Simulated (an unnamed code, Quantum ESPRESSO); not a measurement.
# Complex bands of MgSe, rock salt type, lattice constant set to 5.427 Å, part 4 of 4

Aim: how fast states decay in the gap of MgSe, rock salt type, lattice constant set to 5.427 Å.

Quantum ESPRESSO 7.5; plane-wave DFT, LDA, GBRV ultrasoft pseudopotentials; cross-check by the unnamed code with PAW datasets.

So far. Step 2 (SCF with pw.x): The run needed 7 iterations to bring the estimated error under 1e-09 Ry.

The structure was built from a prototype and need not be the compound's stable phase.

## (5) Cross-check with the unnamed code (continued)

Level of this step: plane-wave DFT, LDA, unnamed-code PAW (unnamed code).

K across = (0, 0) in the cell's reciprocal vectors. Table of Re kz of states that move upwards by energy, zero at the highest filled level of the SCF mesh:

```
energy (eV)  channel 1 (Å⁻¹)  channel 2 (Å⁻¹)  channel 3 (Å⁻¹)  channel 4 (Å⁻¹)
      -0.96           -0.535           -0.535           -0.243                -
       0.00                -                -                -                -
       0.96                -                -                -                -
       1.92            0.174                -                -                -
       2.88            0.133            0.401                -                -
       4.08           -0.560            0.244            0.321                -
       5.04           -0.577                -                -                -
       6.00           -0.364                -                -                -
       6.96           -0.367           -0.166            0.518                -
```

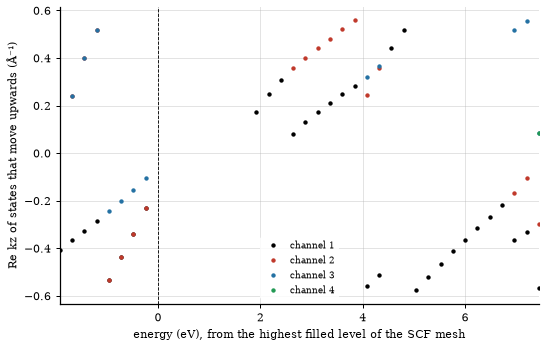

Re kz of states that move upwards, plotted against energy.

K across = (1/2, 0) in the cell's reciprocal vectors; values within 0.0025 1/Å of each other count once, columns are sorted by size at each energy, a dash where no further value was kept. The Im kz of the slowest decaying states by energy, zero at the highest filled level of the SCF mesh:

```
energy (eV)  decay 1 (Å⁻¹)  decay 2 (Å⁻¹)  decay 3 (Å⁻¹)
      -1.92          0.968           1.20              -
      -1.44          0.842           1.15              -
      -0.72          0.387           1.07              -
      -0.24          0.155          0.594           1.02
       0.00          0.194          0.661          0.992
       0.24          0.221          0.699          0.965
       0.72          0.256          0.734          0.909
       1.44          0.276          0.739          0.820
       1.92          0.272          0.725          0.757
       2.40          0.254          0.690          0.702
       3.12          0.191          0.579          0.652
       3.60         0.0925          0.492          0.608
       4.08          0.385          0.556              -
       4.80         0.0761          0.456              -
       5.28          0.108          0.364              -
       5.76          0.226           1.47              -
       6.24          0.115           1.42              -
       6.96         0.0441          0.178           1.35
       7.44         0.0326          0.162          0.173
```

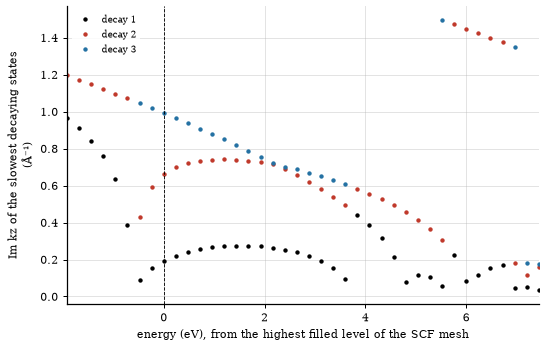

Im kz of the slowest decaying states, plotted against energy.

K across = (1/2, 1/2) in the cell's reciprocal vectors; values within 0.0025 1/Å of each other count once, columns are sorted by size at each energy, a dash where no further value was kept. Im kz of the slowest decaying states against energy, zero at the highest filled level of the SCF mesh:

```
energy (eV)  decay 1 (Å⁻¹)  decay 2 (Å⁻¹)  decay 3 (Å⁻¹)
      -1.92              -              -              -
      -1.20          0.224          0.243              -
      -0.48          0.261          0.315              -
       0.00          0.256          0.336              -
       0.24          0.248          0.342              -
       0.96          0.194          0.343              -
       1.68         0.0125          0.323              -
       2.40          0.282              -              -
       3.12          0.213              -              -
       3.84         0.0434              -              -
       4.56         0.0435              -              -
       5.28          0.111              -              -
       6.00          0.112           1.49              -
       6.72         0.0594           1.40           1.49
       7.44           1.30           1.43              -
```

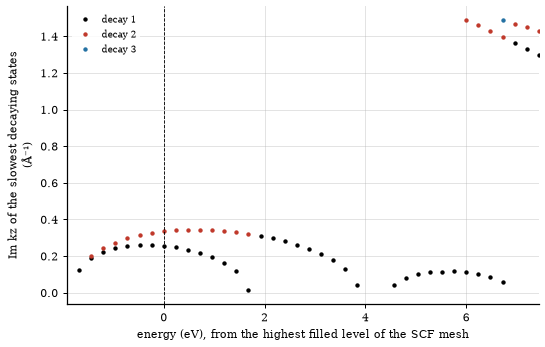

Im kz of the slowest decaying states, plotted against energy.

K across = (1/4, 0) in the cell's reciprocal vectors; values within 0.0025 1/Å of each other count once, columns are sorted by size at each energy, a dash where no further value was kept. Im kz of the slowest decaying states against energy, zero at the highest filled level of the SCF mesh:

```
energy (eV)  decay 1 (Å⁻¹)  decay 2 (Å⁻¹)  decay 3 (Å⁻¹)
      -1.92          0.114          0.453          0.943
      -1.44          0.142          0.887           1.44
      -0.72          0.800           1.36           1.41
      -0.24         0.0867          0.739           1.31
       0.00          0.161          0.164          0.708
       0.24          0.207          0.304          0.676
       0.72          0.259          0.448          0.610
       1.44          0.293          0.498          0.571
       1.92          0.296          0.410          0.634
       2.40          0.286          0.298          0.710
       3.12          0.243          0.749           1.01
       3.60          0.182          0.713          0.941
       4.08          0.671          0.862          0.905
       4.80         0.0980          0.143          0.595
       5.28          0.101          0.171          0.533
       5.76          0.165          0.458          0.461
       6.24          0.129          0.364          0.574
       6.96         0.0903          0.192          0.397
       7.44          0.115          0.178              -
```

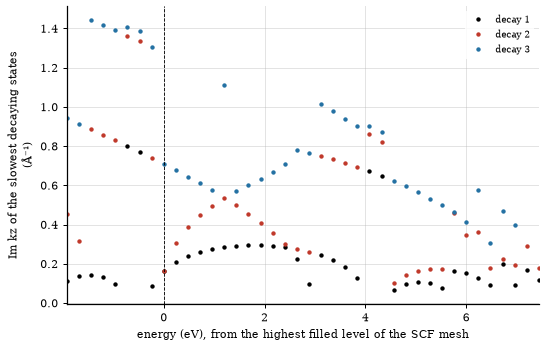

Im kz of the slowest decaying states, plotted against energy.

## (6) The arithmetic

T falls as exp(−2κd). With κ = 0.145 1/Å, 10 Å of barrier pass exp(−2 × 0.145 × 10) = 0.055 of that channel, interfaces aside.

## (7) What came out

```
gap on the SCF mesh                                                  : 1.67 eV
smallest κ at mid-gap among the four k points, at the zone centre    : 0.145 Å⁻¹
peak of the smallest κ in the stop band at the zone centre           : 0.153 Å⁻¹
peak of the smallest κ in the stop band at (1/2, 0)                  : 0.275 Å⁻¹
peak of the smallest κ in the stop band at (1/2, 1/2)                : 0.260 Å⁻¹
peak of the smallest κ in the stop band at (1/4, 0)                  : 0.295 Å⁻¹
energy of the peak at the zone centre, over the highest filled level : 1.20 eV
peak at the zone centre by unnamed                                   : 0.153 Å⁻¹
```

In words: With a gap of 1.67 eV on the mesh, the smallest κ at mid-gap among the four k points, at the zone centre is 0.145 Å⁻¹ (LDA, GBRV ultrasoft). For a barrier with the Fermi level at mid-gap the slowest state found, at the zone centre, loses a factor of ten in probability every 7.9 Å or so. Stop bands away from the zone centre are mostly wider than the gap, so their peaks can lie above the conduction bottom. At the zone centre pwcond's peak is 0.153 and the unnamed code's 0.153 1/Å, 0 % apart. The cell is the a/√2 one, turned by 45°, with two primitive cells, so X along [001] folds onto kz = 0. A semilocal gap is too small, often by a third to a half and by more in narrow-gap crystals, so real barriers decay faster. Spin-orbit coupling is left out; depending on the atoms that carry the levels of interest, it can split and shift them by tens to hundreds of meV.

Measured cost of the runs behind these results (LDA, MgSe, 4 atoms, k-mesh 6×6×6), on shared hosts:

| program | run | cutoff | hardware | wall time |
| --- | --- | --- | --- | --- |
| unnamed code | SCF and transmission | 420 eV | 2 threads of Intel Xeon Platinum 8488C (Sapphire Rapids) | 21 s |

[Logs are printed without paths, hosts, clocks, repeated set-up lines and the standing remarks that a program may print on its own settings, such as how far it seeks lower states.]

[Hosts, paths, dates, database ids (printed as entryN), source tags and the programs' standing remarks are cut or masked in the printed files.]

[Maps of the electrostatic potential energy from the unnamed code leave out the sawtooth potential of an applied field or a dipole correction, so their vacuum need not be flat; planar profiles and work functions include it.]
